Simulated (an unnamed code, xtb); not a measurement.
# Ligand exchange: SiH(CH3)Cl2 + C2H3ClO → SiHCl3 + C3H6O

Species: SiH(CH3)Cl2 (methyldichlorosilane), singlet; C2H3ClO (acetyl chloride) `CC(=O)Cl`, singlet; SiHCl3 (trichlorosilane) `Cl[SiH](Cl)Cl`, singlet; C3H6O (acetone) `CC(C)=O`, singlet. The partners trade CH3 for Cl: Si–CH3 and C–Cl bonds give way to Si–Cl and C–CH3.

Shapes, held fixed at every level: PBE0-D4/def2-TZVP. Programs: unnamed code, xtb 6.7.1. The zero-point and thermal change to 298 K, harmonic and unscaled (PBE0-D4/def2-TZVP), is +3.4 kJ/mol.

| level | kind | ΔH(298 K) (kJ/mol) | less CCSD(T)/CBS estimate |
| --- | --- | --- | --- |
| GFN0-xTB | semi-empirical | -112.7 | -37.0 |
| BHLYP-D4/def2-TZVPP | global hybrid | -80.0 | -4.3 |
| wB97M-V/def2-TZVPP | range-separated hybrid | -73.2 | +2.5 |
| wB97X-V/def2-TZVPP | range-separated hybrid | -73.6 | +2.1 |
| MP2/def2-SVP | perturbation theory | -72.1 | +3.6 |
| MP2/def2-TZVPP | perturbation theory | -72.2 | +3.5 |
| CCSD(T)/def2-SVP | coupled cluster or CI | -74.5 | +1.2 |
| CCSD/def2-TZVPP | coupled cluster or CI | -77.5 | -1.8 |
| CCSD(T)/CBS estimate | coupled cluster or CI | -75.7 | 0.0 |

The highest level, CCSD(T)/CBS estimate, gives ΔH(298 K) = -75.7 kJ/mol; the levels span -112.7 to -72.1. The column of differences is taken from that level and isn't an error. No measured value is set beside it here. The CBS estimate extrapolates MP2 from def2-TZVPP and def2-QZVPP and adds CCSD(T) − MP2 in the triple-zeta set, cores frozen.

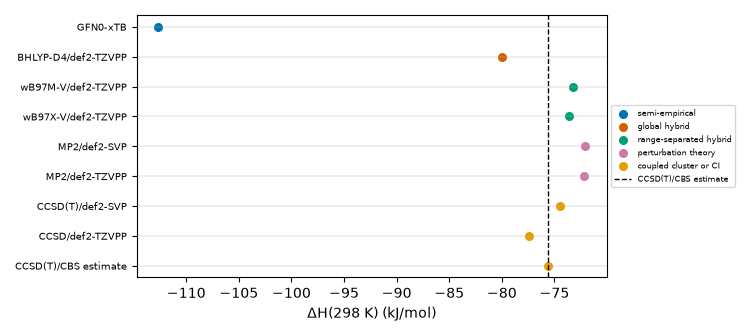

The values of the table, level by level.

Cost: PBE0-D4/def2-TZVP vibrational analysis in the unnamed code (4 runs, 5 to 10 atoms), 30 s to 2.3 min each on 2 to 4 threads. Each time covers all that its run computed. Some hosts were shared, and the unnamed code was a development build.
